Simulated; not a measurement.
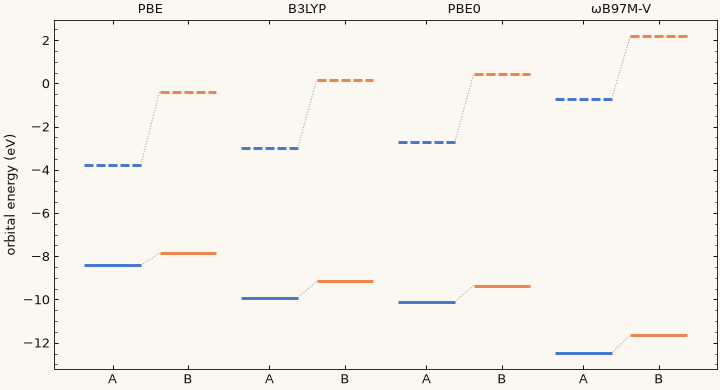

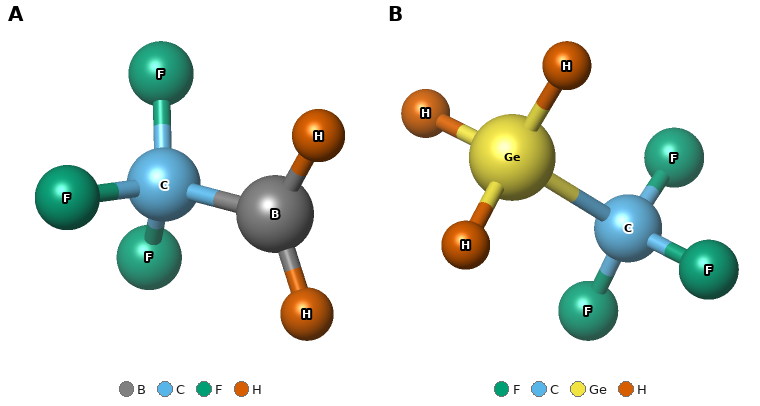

One change: A, CH₂BF₃ (SMILES BC(F)(F)F), becomes B, CH₃F₃Ge (SMILES F[C](F)(F)[GeH3]). BH₂ on C is replaced by GeH₃. HOMO (solid) and LUMO (dashed) computed in def2-TZVPP at PBE0-D4/def2-TZVP geometries, both minima by their frequencies, gas phase. Empty levels above zero depend strongly on the basis.

Q: What does the change do to HOMO and LUMO?

A: PBE: the HOMO rises by 0.57 eV, the LUMO rises by 3.39 eV, and the separation goes from 4.65 to 7.47 eV. B3LYP: the HOMO rises by 0.75 eV, the LUMO rises by 3.15 eV, and the separation goes from 6.91 to 9.31 eV. PBE0: the HOMO rises by 0.75 eV, the LUMO rises by 3.16 eV, and the separation goes from 7.37 to 9.79 eV. ωB97M-V: the HOMO rises by 0.88 eV, the LUMO rises by 2.91 eV, and the separation goes from 11.79 to 13.82 eV.

Q: Do the functionals agree on the effect?

A: They agree on the direction for both levels; the HOMO shift lies between 0.57 and 0.88 eV and the LUMO shift between 2.91 and 3.39 eV, while the separations themselves differ by up to 7.1 eV between functionals.
